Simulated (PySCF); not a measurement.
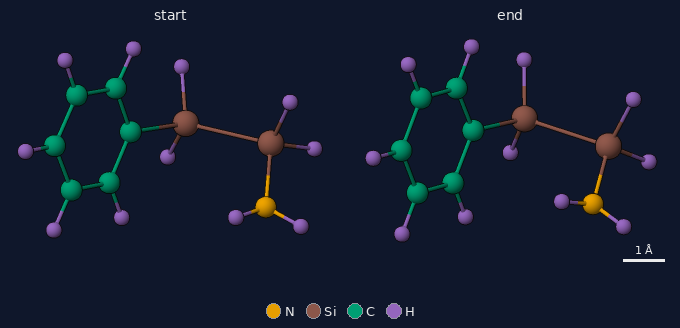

The structure of C6H11NSi2 before (left) and after (right) a relaxation, at one scale.

A ball-and-stick model, seen at a tilt.

The start comes from GFN2-xTB. Its atoms were then displaced at random by about 0.01 Å.

Method: PySCF 2.14.0, density-fitted response routines, PBE0-D3(BJ)/def2-SVP geometry optimisation, gas phase. 

Describe what moved and what it gained.

Answer. The atom that moves furthest after the best rigid fit is an H atom (0.60 Å). Largest moves by element: H 0.60 Å, N 0.41 Å, C 0.20 Å, Si 0.15 Å. Some distances before and after: C–Si 1.940 → 1.884 Å, Si–Si 2.300 → 2.347 Å, H–Si 1.460 → 1.497 Å, N–Si 1.706 → 1.740 Å. Bond angles that change, for instance: Si–Si–H 115.6° → 110.2°, Si–Si–C 111.0° → 105.7°, Si–N–H 121.9° → 117.5°. Over 11 geometry steps the energy falls by 6.24 kcal/mol. Cost: 4.2 min on 1 thread of Arm Neoverse V1 (shared host).
